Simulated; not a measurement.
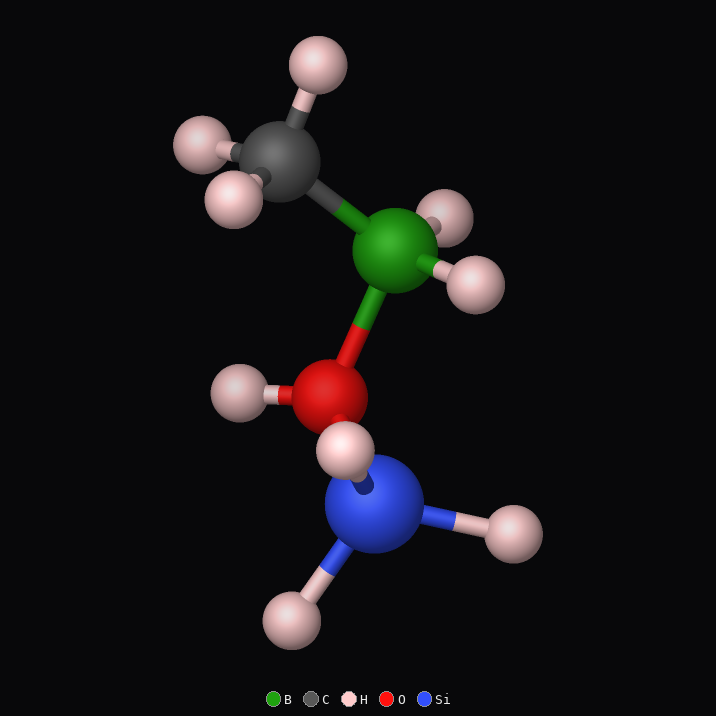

The computed structure is the end point of a PBE0-D4/def2-TZVP optimisation. Level of theory: RKS r2SCAN0-D4/def2-TZVPP.

Question: Give the dispersion correction at this level.

Answer: −6.6 kJ/mol.

A run of the r2SCAN0-D4/def2-TZVPP calculation behind this (13 atoms in its input) took 7 s of wall time on 4 threads of Arm Neoverse N1. The host was shared, and the program was a development build.
